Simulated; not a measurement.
**Geometry relaxation of LaCo2B2 (part 1 of 2)**

The run: geometry relaxation of LaCo2B2 (I4/mmm, 5 atoms in the cell). Method and program: DFT PBEsol, scalar-relativistic, plane waves, PAW, no spin polarisation.

The structure was built on a prototype by a generator; it need not be a known phase. Figures and captions count atoms from 1; the log counts them from 0 in places.

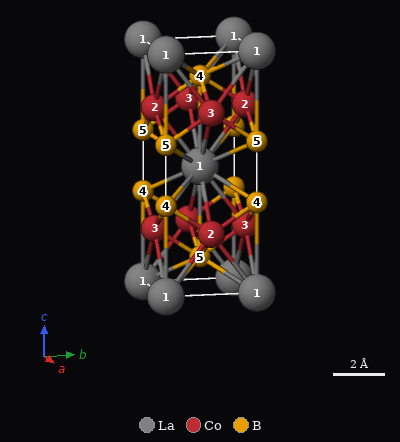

Fig. 1: The structure as given in the input (ball-and-stick view of the cell 2 times as large as that of the calculation, set on its symmetry axes, seen slightly off an axis; atoms are numbered from 1 in the order of the input). An atom can appear more than once, as a periodic image.

The input:
```yaml
crystal:
  lattice:
    - [-1.86178365, 1.86178365, 4.87566115]
    - [1.86178365, -1.86178365, 4.87566115]
    - [1.86178365, 1.86178365, -4.87566115]
  atoms:
    - { symbol: La, position: [0.0, 0.0, 0.0] }
    - { symbol: Co, position: [0.75, 0.25, 0.5] }
    - { symbol: Co, position: [0.25, 0.75, 0.5] }
    - { symbol: B, position: [0.374, 0.374, 0.0] }
    - { symbol: B, position: [0.626, 0.626, 0.0] }
basis:
  ecutwfc: 420
kpoints:
  mp_grid: { grid: [8, 8, 8] }
hamiltonian:
  xc: pbesol
scf:
  occupations: { method: gaussian, width: 0.1 }
output:
  forces: true
  stress: true
  eigenvalues: true
relax:
  adjacent_minimum: "off"
  f_tol: 0.05
  max_steps: 80
  cell: { stress_tol: 0.5 }
```

Machine: 8 threads of Intel Xeon (Granite Rapids), 32 GiB of memory available, shared host.

Command:
```bash
dft run input.yaml --threads 8 --pin off --max-ram 14336MiB --backend cpu --events-out ev --progress --plain --runs-dir out
```

What the program printed:
```
basis.fft_grid_basis auto: the FFT boxes are laid along the combinations [[1, 0, 1], [0, 1, 1], [0, 0, 1]] of the cell's own vectors, 3.724, 3.724 and 5.541 Å long. The dense box has 25×25×40 points. Along the cell's own vectors, as sized, it would have 40×40×40, 2.56 times as many. Of the 16 symmetry operations that the crystal satisfies within crystal.symmetry.tolerance (time reversal apart; of a slab, those that keep its plane) the dense box along the cell's own vectors carries 16, and the one as laid loses 12 of those. basis.fft_grid_basis: typed keeps the cell's own vectors: state it where this run's energies or levels are differenced outside the engine with another run's, or held beside a run that keeps those vectors.
Engine: dft, x86_64-unknown-linux-gnu
Pseudopotentials: kind: paw
Pseudopotential: La, paw, valence charge 11, recommended cutoff 420 eV (normal), La.paw
Pseudopotential: Co, paw, valence charge 17, recommended cutoff 420 eV (normal), Co.paw
Pseudopotential: B, paw, valence charge 3, recommended cutoff 420 eV (normal), B.paw
Functional definition: PBEsol
  exchange = pbesol_x
  correlation = pbesol_c
Crystal: 5 atoms, lattice volume = 67.601 Å³
Basis set: ecut = 420 eV, 1333 PW (Γ), FFT grids on a1+a3, a2+a3, a3, exchange–correlation on 50×50×80 points (8 copies of the dense FFT grid, shifted against one another)
Bands: 31, of which v1, the nominal top of the filled ones, is band 26 counted from 1 (25 counted from 0)
Symmetry: 16 space group operations
Space group: I4/mmm (ITA 139), of the structure as read, at distance tolerance 4.1e-5 Å
k-points: 59 of 512
Non-local potential: La, projectors of the file, l = 0: 3, l = 1: 2, l = 2: 2, l = 3: 3
Non-local potential: Co, projectors of the file, l = 0: 3, l = 1: 2, l = 2: 3, l = 3: 1
Non-local potential: B, projectors of the file, l = 0: 2, l = 1: 2, l = 2: 1
PAW form: soft (Blöchl's): semilocal exchange-correlation on the pseudo side does not see the compensation charge
PAW frozen core: La, regenerated for the run's functional, and the local potential with it (the file was generated under x = pbe(κ = 0.804, μ = 0.2195149727645171), c = pbe(β = 0.06672455060314922))
PAW frozen core: Co, regenerated for the run's functional, and the local potential with it (the file was generated under x = pbe(κ = 0.804, μ = 0.2195149727645171), c = pbe(β = 0.06672455060314922))
PAW frozen core: B, regenerated for the run's functional, and the local potential with it (the file was generated under x = pbe(κ = 0.804, μ = 0.2195149727645171), c = pbe(β = 0.06672455060314922))
PAW one-centre angular grid: La, 590 points (default); XC on 64 Gauss nodes
PAW one-centre angular grid: Co, 590 points (default); XC on 64 Gauss nodes
PAW one-centre angular grid: B, 110 points (default); XC on 64 Gauss nodes
Initial density: superposition of atomic densities (neutral atoms: chi_scale 0, normalization atom), corrected by the library's trained network
Initial wavefunctions: pseudopotential atomic-orbital guess
Functional: x = pbesol(κ = 0.804, μ = 0.12345679012345678), c = pbesol(β = 0.046)
SCF iter   1: F=—  HF=-16653.674908 eV  |F-HF|=—  |Δ(HF+E_count)|=         —  Δρ=1.46e-2  dr2=8.59e-2  ethr=1.77e-3  ⟨swp⟩=4.4  Hψ=7353  notcnv=0
preconditioner: auto → Kerker (q_TF=auto, 2.603 Å⁻¹)  [metal: Δε(μ)=0.041 eV  Ē_g=6.599 eV  σ=0.100 eV  W_gap=0.22  n_scr=24 (ndim 8)  ℏωp=25.9 eV  f_vac=0.000  D(μ)=3.12/eV (n_scr^D=32)]
SCF iter   2: F=—  HF=-16653.664549 eV  |F-HF|=—  |Δ(HF+E_count)|=   1.04e-2  Δρ=3.55e-3  dr2=5.54e-3  ethr=1.68e-4  ⟨swp⟩=2.0  Hψ=3502  notcnv=0  defer=2
SCF iter   3: F=—  HF=-16653.663508 eV  |F-HF|=—  |Δ(HF+E_count)|=   1.04e-3  Δρ=8.69e-4  dr2=6.68e-4  ethr=1.09e-5  ⟨swp⟩=2.3  Hψ=2696  notcnv=0  defer=2
SCF iter   4: F=—  HF=-16653.663330 eV  |F-HF|=—  |Δ(HF+E_count)|=   1.78e-4  Δρ=2.15e-4  dr2=4.18e-5  ethr=1.31e-6  ⟨swp⟩=2.0  Hψ=2918  notcnv=0  defer=2
SCF iter   5: F=—  HF=-16653.663322 eV  |F-HF|=—  |Δ(HF+E_count)|=   8.39e-6  Δρ=1.09e-4  dr2=5.41e-6  ethr=8.20e-8  ⟨swp⟩=2.4  Hψ=2956  notcnv=0  defer=2
SCF iter   6: F=—  HF=-16653.663321 eV  |F-HF|=—  |Δ(HF+E_count)|=   8.80e-7  Δρ=2.29e-5  dr2=2.11e-7  ethr=1.06e-8  ⟨swp⟩=2.1  Hψ=2456  notcnv=0  defer=2
SCF iter   7: F=—  HF=-16653.663321 eV  |F-HF|=—  |Δ(HF+E_count)|=   6.54e-8  Δρ=1.47e-5  dr2=1.20e-7  ethr=1.96e-10  ⟨swp⟩=9.6  Hψ=8142  notcnv=0
SCF iter   8: F=-16653.663321 eV  HF=-16653.663321 eV  |F-HF|=1.40e-9  |Δ(HF+E_count)|=   1.69e-8  Δρ=2.23e-6  dr2=2.89e-9  ethr=1.96e-10  ⟨swp⟩=4.1  Hψ=6500  notcnv=0
SCF 1 converged in 8 iterations: F = -16653.663321 eV  dr2 = 2.89e-9
  greatest PAW one-centre occupation: 1.000 electrons in one spin orbital (limit 2), on the Co atom at site 2 (counted from 0), in its partial waves of l = 0
relax step   1: F+E_penalty+E_count = -16653.66332077 eV  Δ(F+E_penalty+E_count) = +0.000e0 eV  max|allowed force component| = 2.306e0 eV/Å  Δτ_max = 0.0000 Å  P = -17.786 GPa  Ω = 67.601 Å³  (8 SCF iters, dr2 threshold 1.00e-7 eV, accepted)
Crystal: 5 atoms, lattice volume = 61.583 Å³
Basis set: ecut = 420 eV, 1195 PW (Γ), FFT grids on a1+a3, a2+a3, a3, exchange–correlation on 50×50×80 points (8 copies of the dense FFT grid, shifted against one another)
Initial density: handed on by an earlier stage of this run
Initial wavefunctions: those handed on with the density
iter 1 solved again at ethr=1.27e-3 eV; its pass at ethr=3.10e-3 eV (dr2=6.46e-1 eV) is discarded
SCF iter   1: F=—  HF=-16654.491170 eV  |F-HF|=—  |Δ(HF+E_count)|=         —  Δρ=3.82e-2  dr2=6.46e-1  ethr=1.27e-3  ⟨swp⟩=1.0  Hψ=12338  notcnv=0
preconditioner: auto → Kerker (q_TF=auto, 2.644 Å⁻¹)  [metal: Δε(μ)=0.014 eV  Ē_g=7.038 eV  σ=0.100 eV  W_gap=0.08  n_scr=14 (ndim 8)  ℏωp=27.2 eV  f_vac=0.000  D(μ)=2.31/eV (n_scr^D=14)]
SCF iter   2: F=—  HF=-16654.426471 eV  |F-HF|=—  |Δ(HF+E_count)|=   6.47e-2  Δρ=1.04e-2  dr2=6.17e-2  ethr=1.27e-3  ⟨swp⟩=2.0  Hψ=2116  notcnv=0
SCF iter   3: F=—  HF=-16654.414627 eV  |F-HF|=—  |Δ(HF+E_count)|=   1.18e-2  Δρ=2.27e-3  dr2=5.38e-3  ethr=1.21e-4  ⟨swp⟩=2.1  Hψ=2972  notcnv=0
SCF iter   4: F=—  HF=-16654.413507 eV  |F-HF|=—  |Δ(HF+E_count)|=   1.12e-3  Δρ=1.61e-3  dr2=2.08e-3  ethr=1.06e-5  ⟨swp⟩=2.0  Hψ=3446  notcnv=0
SCF iter   5: F=—  HF=-16654.413299 eV  |F-HF|=—  |Δ(HF+E_count)|=   2.09e-4  Δρ=2.35e-4  dr2=4.13e-5  ethr=4.08e-6  ⟨swp⟩=1.4  Hψ=1927  notcnv=0
SCF iter   6: F=—  HF=-16654.413286 eV  |F-HF|=—  |Δ(HF+E_count)|=   1.31e-5  Δρ=1.40e-4  dr2=7.33e-6  ethr=8.09e-8  ⟨swp⟩=2.1  Hψ=3116  notcnv=0
SCF iter   7: F=—  HF=-16654.413283 eV  |F-HF|=—  |Δ(HF+E_count)|=   2.65e-6  Δρ=4.17e-5  dr2=8.85e-7  ethr=1.44e-8  ⟨swp⟩=2.3  Hψ=2932  notcnv=0
SCF iter   8: F=-16654.413283 eV  HF=-16654.413283 eV  |F-HF|=1.32e-8  |Δ(HF+E_count)|=   1.60e-8  Δρ=5.33e-6  dr2=1.78e-8  ethr=9.80e-10  ⟨swp⟩=8.9  Hψ=8659  notcnv=0
SCF 2 converged in 8 iterations: F = -16654.413283 eV  dr2 = 1.78e-8
relax step   2: F+E_penalty+E_count = -16654.41328304 eV  Δ(F+E_penalty+E_count) = -7.500e-1 eV  max|allowed force component| = 1.779e0 eV/Å  Δτ_max = 0.0761 Å  P = -4.541 GPa  Ω = 61.583 Å³  energy of the carried Pulay correction = +4.403e-3 eV  (8 SCF iters, dr2 threshold 5.00e-7 eV, accepted)
Crystal: 5 atoms, lattice volume = 60.161 Å³
Basis set: ecut = 420 eV, 1155 PW (Γ), FFT grids on a1+a3, a2+a3, a3, exchange–correlation on 50×50×80 points (8 copies of the dense FFT grid, shifted against one another)
iter 1 solved again at ethr=3.61e-4 eV; its pass at ethr=3.10e-3 eV (dr2=1.84e-1 eV) is discarded
SCF iter   1: F=—  HF=-16654.977045 eV  |F-HF|=—  |Δ(HF+E_count)|=         —  Δρ=1.74e-2  dr2=1.86e-1  ethr=3.61e-4  ⟨swp⟩=1.3  Hψ=11388  notcnv=0
preconditioner: auto → Kerker (q_TF=auto, 2.654 Å⁻¹)  [metal: Δε(μ)=0.016 eV  Ē_g=7.355 eV  σ=0.100 eV  W_gap=0.09  n_scr=14 (ndim 8)  ℏωp=27.5 eV  f_vac=0.000  D(μ)=1.87/eV (n_scr^D=10)]
SCF iter   2: F=—  HF=-16654.940892 eV  |F-HF|=—  |Δ(HF+E_count)|=   3.62e-2  Δρ=7.60e-3  dr2=7.36e-2  ethr=3.61e-4  ⟨swp⟩=2.2  Hψ=2686  notcnv=0
SCF iter   3: F=—  HF=-16654.921915 eV  |F-HF|=—  |Δ(HF+E_count)|=   1.90e-2  Δρ=2.00e-3  dr2=7.83e-3  ethr=1.44e-4  ⟨swp⟩=2.1  Hψ=3133  notcnv=0
SCF iter   4: F=—  HF=-16654.919485 eV  |F-HF|=—  |Δ(HF+E_count)|=   2.43e-3  Δρ=1.02e-3  dr2=8.48e-4  ethr=1.54e-5  ⟨swp⟩=2.1  Hψ=3357  notcnv=0  defer=1
SCF iter   5: F=—  HF=-16654.919404 eV  |F-HF|=—  |Δ(HF+E_count)|=   8.01e-5  Δρ=5.18e-4  dr2=1.07e-4  ethr=1.66e-6  ⟨swp⟩=2.0  Hψ=2738  notcnv=0  defer=1
SCF iter   6: F=—  HF=-16654.919395 eV  |F-HF|=—  |Δ(HF+E_count)|=   9.78e-6  Δρ=1.63e-4  dr2=6.60e-6  ethr=2.09e-7  ⟨swp⟩=2.3  Hψ=2735  notcnv=0  defer=1
SCF iter   7: F=—  HF=-16654.919392 eV  |F-HF|=—  |Δ(HF+E_count)|=   2.70e-6  Δρ=4.03e-5  dr2=9.77e-7  ethr=1.29e-8  ⟨swp⟩=2.1  Hψ=3173  notcnv=0  defer=1
SCF iter   8: F=-16654.919392 eV  HF=-16654.919392 eV  |F-HF|=1.14e-8  |Δ(HF+E_count)|=   1.07e-7  Δρ=7.09e-6  dr2=3.22e-8  ethr=9.80e-10  ⟨swp⟩=6.6  Hψ=8373  notcnv=0
SCF 3 converged in 8 iterations: F = -16654.919392 eV  dr2 = 3.22e-8
relax step   3: F+E_penalty+E_count = -16654.91939182 eV  Δ(F+E_penalty+E_count) = -5.061e-1 eV  max|allowed force component| = 5.409e-1 eV/Å  Δτ_max = 0.1954 Å  P = +5.526 GPa  Ω = 60.161 Å³  energy of the carried Pulay correction = +5.504e-3 eV  (8 SCF iters, dr2 threshold 5.00e-7 eV, accepted)
Crystal: 5 atoms, lattice volume = 62.481 Å³
Basis set: ecut = 420 eV, 1217 PW (Γ), FFT grids on a1+a3, a2+a3, a3, exchange–correlation on 50×50×80 points (8 copies of the dense FFT grid, shifted against one another)
iter 1 solved again at ethr=4.28e-4 eV; its pass at ethr=3.10e-3 eV (dr2=2.18e-1 eV) is discarded
SCF iter   1: F=—  HF=-16655.158364 eV  |F-HF|=—  |Δ(HF+E_count)|=         —  Δρ=1.77e-2  dr2=2.18e-1  ethr=4.28e-4  ⟨swp⟩=1.0  Hψ=12251  notcnv=0
preconditioner: auto → Kerker (q_TF=auto, 2.638 Å⁻¹)  [metal: Δε(μ)=0.006 eV  Ē_g=7.308 eV  σ=0.100 eV  W_gap=0.03  n_scr=24 (ndim 8)  ℏωp=27.0 eV  f_vac=0.000  D(μ)=2.19/eV (n_scr^D=14)]
SCF iter   2: F=—  HF=-16655.139411 eV  |F-HF|=—  |Δ(HF+E_count)|=   1.90e-2  Δρ=5.96e-3  dr2=3.84e-2  ethr=4.28e-4  ⟨swp⟩=2.1  Hψ=2136  notcnv=0
SCF iter   3: F=—  HF=-16655.131967 eV  |F-HF|=—  |Δ(HF+E_count)|=   7.44e-3  Δρ=2.21e-3  dr2=6.05e-3  ethr=7.53e-5  ⟨swp⟩=2.4  Hψ=2986  notcnv=0
SCF iter   4: F=—  HF=-16655.130954 eV  |F-HF|=—  |Δ(HF+E_count)|=   1.01e-3  Δρ=9.80e-4  dr2=3.79e-4  ethr=1.19e-5  ⟨swp⟩=2.1  Hψ=2783  notcnv=0
SCF iter   5: F=—  HF=-16655.130891 eV  |F-HF|=—  |Δ(HF+E_count)|=   6.33e-5  Δρ=2.58e-4  dr2=2.36e-5  ethr=7.43e-7  ⟨swp⟩=2.2  Hψ=2625  notcnv=0
SCF iter   6: F=—  HF=-16655.130887 eV  |F-HF|=—  |Δ(HF+E_count)|=   3.97e-6  Δρ=9.95e-5  dr2=6.24e-6  ethr=4.63e-8  ⟨swp⟩=2.2  Hψ=3019  notcnv=0
SCF iter   7: F=-16655.130887 eV  HF=-16655.130887 eV  |F-HF|=6.73e-8  |Δ(HF+E_count)|=   3.67e-7  Δρ=1.91e-5  dr2=2.02e-7  ethr=9.80e-10  ⟨swp⟩=5.6  Hψ=9403  notcnv=0
SCF 4 converged in 7 iterations: F = -16655.130887 eV  dr2 = 2.02e-7
relax step   4: F+E_penalty+E_count = -16655.13088674 eV  Δ(F+E_penalty+E_count) = -2.115e-1 eV  max|allowed force component| = 4.505e-1 eV/Å  Δτ_max = 0.1403 Å  P = +4.608 GPa  Ω = 62.481 Å³  energy of the carried Pulay correction = +3.720e-3 eV  (7 SCF iters, dr2 threshold 5.00e-7 eV, accepted)
Crystal: 5 atoms, lattice volume = 63.526 Å³
Basis set: ecut = 420 eV, 1265 PW (Γ), FFT grids on a1+a3, a2+a3, a3, exchange–correlation on 50×50×80 points (8 copies of the dense FFT grid, shifted against one another)
iter 1 solved again at ethr=4.61e-5 eV; its pass at ethr=3.10e-3 eV (dr2=2.35e-2 eV) is discarded
SCF iter   1: F=—  HF=-16655.194612 eV  |F-HF|=—  |Δ(HF+E_count)|=         —  Δρ=5.78e-3  dr2=2.35e-2  ethr=4.61e-5  ⟨swp⟩=2.1  Hψ=12027  notcnv=0
preconditioner: auto → Kerker (q_TF=auto, 2.630 Å⁻¹)  [metal: Δε(μ)=0.032 eV  Ē_g=7.120 eV  σ=0.100 eV  W_gap=0.17  n_scr=24 (ndim 8)  ℏωp=26.8 eV  f_vac=0.000  D(μ)=1.80/eV (n_scr^D=10)]
SCF iter   2: F=—  HF=-16655.190787 eV  |F-HF|=—  |Δ(HF+E_count)|=   3.82e-3  Δρ=2.44e-3  dr2=9.21e-3  ethr=4.60e-5  ⟨swp⟩=1.0  Hψ=1830  notcnv=0
SCF iter   3: F=—  HF=-16655.188858 eV  |F-HF|=—  |Δ(HF+E_count)|=   1.93e-3  Δρ=7.87e-4  dr2=1.37e-3  ethr=1.81e-5  ⟨swp⟩=2.4  Hψ=2811  notcnv=0
SCF iter   4: F=—  HF=-16655.188588 eV  |F-HF|=—  |Δ(HF+E_count)|=   2.70e-4  Δρ=5.89e-4  dr2=1.44e-4  ethr=2.68e-6  ⟨swp⟩=2.0  Hψ=2696  notcnv=0
SCF iter   5: F=—  HF=-16655.188554 eV  |F-HF|=—  |Δ(HF+E_count)|=   3.35e-5  Δρ=1.72e-4  dr2=1.80e-5  ethr=2.83e-7  ⟨swp⟩=2.0  Hψ=3034  notcnv=0
SCF iter   6: F=—  HF=-16655.188551 eV  |F-HF|=—  |Δ(HF+E_count)|=   3.28e-6  Δρ=5.73e-5  dr2=3.42e-6  ethr=3.54e-8  ⟨swp⟩=2.0  Hψ=2572  notcnv=0
SCF iter   7: F=—  HF=-16655.188551 eV  |F-HF|=—  |Δ(HF+E_count)|=   6.00e-7  Δρ=2.76e-5  dr2=6.49e-7  ethr=6.70e-9  ⟨swp⟩=1.7  Hψ=2257  notcnv=0
SCF iter   8: F=-16655.188550 eV  HF=-16655.188550 eV  |F-HF|=2.09e-9  |Δ(HF+E_count)|=   8.95e-8  Δρ=2.71e-6  dr2=5.45e-9  ethr=9.80e-10  ⟨swp⟩=6.4  Hψ=7940  notcnv=0
SCF 5 converged in 8 iterations: F = -16655.188550 eV  dr2 = 5.45e-9
relax step   5: F+E_penalty+E_count = -16655.18855046 eV  Δ(F+E_penalty+E_count) = -5.766e-2 eV  max|allowed force component| = 7.848e-5 eV/Å  Δτ_max = 0.0277 Å  P = +1.089 GPa  Ω = 63.526 Å³  energy of the carried Pulay correction = +2.938e-3 eV  (8 SCF iters, dr2 threshold 5.00e-7 eV, accepted)
Crystal: 5 atoms, lattice volume = 64.116 Å³
iter 1 solved again at ethr=6.82e-6 eV; its pass at ethr=3.10e-3 eV (dr2=3.48e-3 eV) is discarded
SCF iter   1: F=—  HF=-16655.192291 eV  |F-HF|=—  |Δ(HF+E_count)|=         —  Δρ=2.86e-3  dr2=3.89e-3  ethr=6.82e-6  ⟨swp⟩=2.5  Hψ=12048  notcnv=0
preconditioner: auto → Kerker (q_TF=auto, 2.626 Å⁻¹)  [metal: Δε(μ)=0.023 eV  Ē_g=7.119 eV  σ=0.100 eV  W_gap=0.13  n_scr=24 (ndim 8)  ℏωp=26.6 eV  f_vac=0.000  D(μ)=1.69/eV (n_scr^D=10)]
SCF iter   2: F=—  HF=-16655.191842 eV  |F-HF|=—  |Δ(HF+E_count)|=   4.49e-4  Δρ=7.90e-4  dr2=4.05e-4  ethr=6.82e-6  ⟨swp⟩=2.1  Hψ=2180  notcnv=0
SCF iter   3: F=—  HF=-16655.191735 eV  |F-HF|=—  |Δ(HF+E_count)|=   1.07e-4  Δρ=2.51e-4  dr2=5.85e-5  ethr=7.94e-7  ⟨swp⟩=2.1  Hψ=2776  notcnv=0
SCF iter   4: F=—  HF=-16655.191724 eV  |F-HF|=—  |Δ(HF+E_count)|=   1.18e-5  Δρ=1.30e-4  dr2=1.78e-5  ethr=1.15e-7  ⟨swp⟩=2.0  Hψ=2887  notcnv=0
SCF iter   5: F=—  HF=-16655.191721 eV  |F-HF|=—  |Δ(HF+E_count)|=   2.31e-6  Δρ=3.56e-5  dr2=6.95e-7  ethr=3.49e-8  ⟨swp⟩=2.0  Hψ=2278  notcnv=0
SCF iter   6: F=-16655.191721 eV  HF=-16655.191721 eV  |F-HF|=1.18e-7  |Δ(HF+E_count)|=   5.42e-8  Δρ=1.72e-5  dr2=1.49e-7  ethr=9.80e-10  ⟨swp⟩=7.6  Hψ=8663  notcnv=0
SCF 6 converged in 6 iterations: F = -16655.191721 eV  dr2 = 1.49e-7
```

Timing: the PBEsol cell relaxation behind this (5 atoms in its input) needed 5.5 s on 8 threads of Intel Xeon 6975P-C (Granite Rapids). The machine was shared, so the time is rough. The program was a development build.
